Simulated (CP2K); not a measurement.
# GFN1-xTB run of C2H4O2Si (SMILES C=C1O[SiH2]O1)

What is the vertical singlet–triplet gap of C2H4O2Si at GFN1-xTB? 

Program for the calculation: CP2K 2026.2.

7 further runs of the same task are left out: 4 that didn't finish, 3 set aside as unsound or not needed.

### 1 The structure to begin with

The species is C2H4O2Si (9 atoms), meant as a singlet with charge 0. As SMILES, `C=C1O[SiH2]O1`. Geometry: relaxed at PBE0-D4/def2-TZVP.

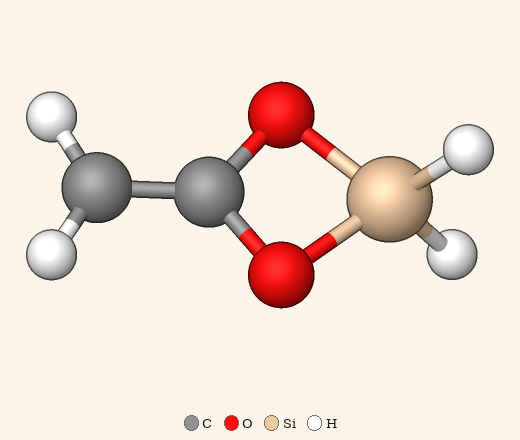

The structure, seen from a chosen angle (carbon grey, oxygen red, silicon light orange, hydrogen white).

### 2 The energy at GFN1-xTB

Contents of mol.inp:

```
&GLOBAL
 PROJECT_NAME mol
 RUN_TYPE ENERGY
 PRINT_LEVEL MEDIUM
&END GLOBAL

&FORCE_EVAL
 METHOD QS
 &DFT
  &QS
   METHOD XTB
   EPS_DEFAULT 1.0E-10
   &XTB
    GFN_TYPE 1
    CHECK_ATOMIC_CHARGES F
   &END XTB
  &END QS
  &POISSON
   PERIODIC NONE
   POISSON_SOLVER ANALYTIC
  &END POISSON
  &SCF
   SCF_GUESS ATOMIC
   EPS_SCF 1.0E-06
   MAX_SCF 80
   ADDED_MOS 4
   &DIAGONALIZATION
    ALGORITHM STANDARD
   &END DIAGONALIZATION
   &MIXING
    METHOD BROYDEN_MIXING
    ALPHA 0.3
    NBUFFER 8
   &END MIXING
   &SMEAR ON
    METHOD FERMI_DIRAC
    ELECTRONIC_TEMPERATURE [K] 300
   &END SMEAR
  &END SCF
  &PRINT
   &MOMENTS
    PERIODIC F
    REFERENCE COM
    MAX_MOMENT 1
   &END MOMENTS
   &MO ON
    ENERGIES T
    OCCUPATION_NUMBERS T
    NDIGITS 6
    &EACH
     QS_SCF 0
    &END EACH
    ADD_LAST NUMERIC
   &END MO
   &HIRSHFELD OFF
   &END HIRSHFELD
  &END PRINT
 &END DFT
 &SUBSYS
  &CELL
   ABC 18.8 20.3 20.1
   PERIODIC NONE
  &END CELL
  &COORD
   C      0.527300     1.358500    -1.129600
   C      0.157300     0.383100    -0.322900
   O     -0.585200     0.473600     0.838200
   Si    -0.440000    -1.190500     0.978300
   O      0.421700    -0.967300    -0.442100
   H      0.243100     2.374800    -0.904500
   H      1.111300     1.132600    -2.008400
   H     -1.701100    -1.949600     0.840800
   H      0.354100    -1.661500     2.132900
  &END COORD
  &TOPOLOGY
   &CENTER_COORDINATES
   &END CENTER_COORDINATES
  &END TOPOLOGY
 &END SUBSYS
&END FORCE_EVAL
```

Command:

```console
$ OMP_NUM_THREADS=1 cp2k.psmp mol.inp > mol.out
```

Output:

```text
CP2K| version string:                                       CP2K version 2026.2
[...]
 GLOBAL| Method name                                                        CP2K
[...]
 GLOBAL| Run type                                                         ENERGY
[...]
                             - Atoms:                                          9
[...]
                             - Spherical basis functions:                     33
[...]
 Number of electrons:                                                         28
[...]
     1 NoMix/Diag. 0.30E+00    0.0     1.32160627       -17.3858591039 -1.74E+01
[...]
    48 Broy./Diag. 0.30E+00    0.0     0.00000098       -17.7226877531  1.55E-06
  *** SCF run converged in    48 steps ***
[...]
  Fermi energy:                                                -0.24874438431809
[...]
 TB_DIPOLE| Moment [Debye]         -0.39973997      -1.05244130       0.87019668
 TB_DIPOLE| Derivative [a.u.]       0.00000000       0.00000000       0.00000000
[...]
 ENERGY| Total FORCE_EVAL ( QS ) energy [hartree]            -17.722687753072098
[...]
```

It took 0.32 s on 1 thread of Arm Neoverse V2, shared host.

### 3 The triplet

Contents of run.inp:

```
&GLOBAL
   PROJECT_NAME run
   RUN_TYPE ENERGY
   PRINT_LEVEL MEDIUM
&END GLOBAL

&FORCE_EVAL
   METHOD QUICKSTEP
   &DFT
      MULTIPLICITY 3
      UNRESTRICTED_KOHN_SHAM T
      # Quickstep
      &QS
         METHOD XTB
         EPS_DEFAULT 1.0E-10
         &XTB
            GFN_TYPE 1
            CHECK_ATOMIC_CHARGES F
         &END XTB
      &END QS
      &POISSON
         PERIODIC NONE
         POISSON_SOLVER ANALYTIC
      &END POISSON
      # SCF settings
      &SCF
         SCF_GUESS ATOMIC
         EPS_SCF 1.0E-06
         MAX_SCF 40
         &OT
            MINIMIZER CG
            PRECONDITIONER FULL_SINGLE_INVERSE
         &END OT
         &OUTER_SCF
            EPS_SCF 1.0E-06
            MAX_SCF 10
         &END OUTER_SCF
      &END SCF
      # extra output
      &PRINT
         &MOMENTS
            PERIODIC F
            REFERENCE COM
            MAX_MOMENT 1
         &END MOMENTS
         &MO_CUBES
            NLUMO 3
            NHOMO -1
            WRITE_CUBE F
         &END MO_CUBES
         &HIRSHFELD OFF
         &END HIRSHFELD
      &END PRINT
   &END DFT
   &SUBSYS
      # vacuum box
      &CELL
         ABC 18.8 20.3 20.1
         PERIODIC NONE
      &END CELL
      &COORD
         C      0.527300     1.358500    -1.129600
         C      0.157300     0.383100    -0.322900
         O     -0.585200     0.473600     0.838200
         Si    -0.440000    -1.190500     0.978300
         O      0.421700    -0.967300    -0.442100
         H      0.243100     2.374800    -0.904500
         H      1.111300     1.132600    -2.008400
         H     -1.701100    -1.949600     0.840800
         H      0.354100    -1.661500     2.132900
      &END COORD
      &TOPOLOGY
         &CENTER_COORDINATES
         &END CENTER_COORDINATES
      &END TOPOLOGY
   &END SUBSYS
&END FORCE_EVAL
```

Command:

```console
$ OMP_NUM_THREADS=1 cp2k.psmp -i run.inp -o run.out
```

Output:

```text
CP2K| version string:                                       CP2K version 2026.2
[...]
 GLOBAL| Method name                                                        CP2K
[...]
 GLOBAL| Run type                                                         ENERGY
[...]
                             - Atoms:                                          9
[...]
                             - Spherical basis functions:                     33
[...]
 Number of electrons:                                                         15
[...]
     1 OT CG       0.80E-01    0.0     0.09411714       -17.0828654373 -1.71E+01
[...]
     4 OT CG       0.12E+00    0.0     0.00000040       -17.5121198376 -7.18E-11
  *** SCF run converged in     4 steps ***
[...]
 TB_DIPOLE| Moment [Debye]         -0.10108768      -0.26542618       0.21924765
 TB_DIPOLE| Derivative [a.u.]       0.00000000       0.00000000       0.00000000
[...]
 ENERGY| Total FORCE_EVAL ( QS ) energy [hartree]            -17.512119837607550
[...]
```

Wall time 0.95 s (1 thread of Arm Neoverse V2, shared host).

### 4 Outcome

At GFN1-xTB:

| quantity | value |
| --- | --- |
| singlet: total energy | -17.72269 Eh |
| singlet: dipole moment (from atomic charges alone) | 1.42 D |
| singlet: HOMO energy | -11.33 eV |
| singlet: LUMO energy | -5.87 eV |
| singlet: HOMO–LUMO gap | 5.46 eV |
| singlet: dispersion energy | -6.73 kJ/mol |
| triplet: total energy | -17.51212 Eh |
| triplet: dipole moment (from atomic charges alone) | 0.36 D |
| triplet: HOMO energy (highest over α and β) | -5.59 eV |
| triplet: dispersion energy | -6.73 kJ/mol |
| vertical energy of the triplet above the singlet | 5.730 eV |

What this shows: The method runs without spin polarisation, so open shells lack the exchange term that lowers high spin: such gaps come out too high and can have the wrong sign. At this shape the triplet lies 5.73 eV (132 kcal/mol) above the singlet. The dipole (singlet) comes from point charges on the atoms alone, without atomic dipoles, so it is partial. The dipole (triplet) comes from point charges on the atoms alone, without atomic dipoles, so it is partial.
